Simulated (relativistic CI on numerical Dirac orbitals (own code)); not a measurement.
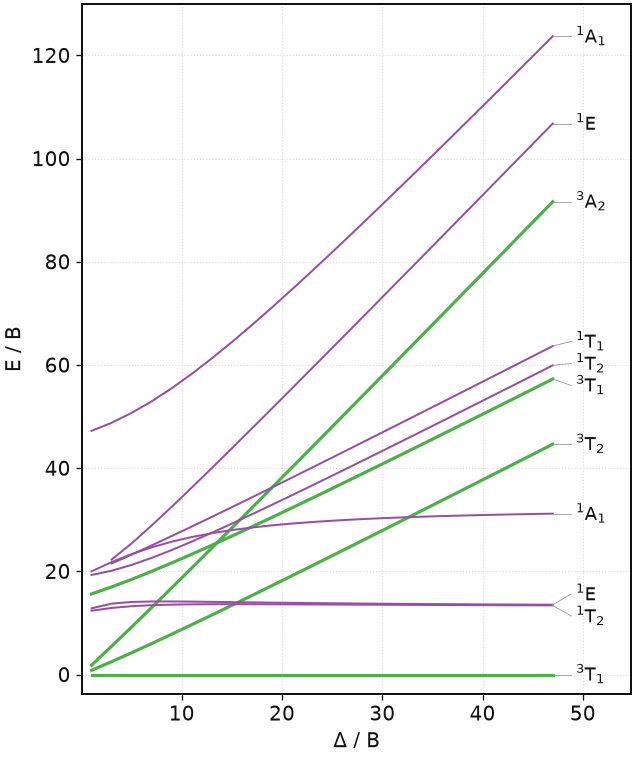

Term energies above the ground term against the cubic field splitting, with B = 450 cm⁻¹, C = 1,580 cm⁻¹. Parametric ligand-field model of a d shell (Racah B and C, crystal field, no spin-orbit coupling), computed by exact diagonalisation. Parity subscripts are left off.

For which dⁿ configuration and site is this Tanabe–Sugano diagram drawn?

d² in an octahedral field (d⁸ in a tetrahedral field gives the same diagram). The ground term is ³T₁ over the whole range. At Δ/B = 45.0 the lowest spin-allowed transitions from ³T₁ go to ³T₂ at 19,200 cm⁻¹ (521 nm), ³T₁ at 24,900 cm⁻¹ (402 nm) and ³A₂ at 39,400 cm⁻¹ (254 nm).
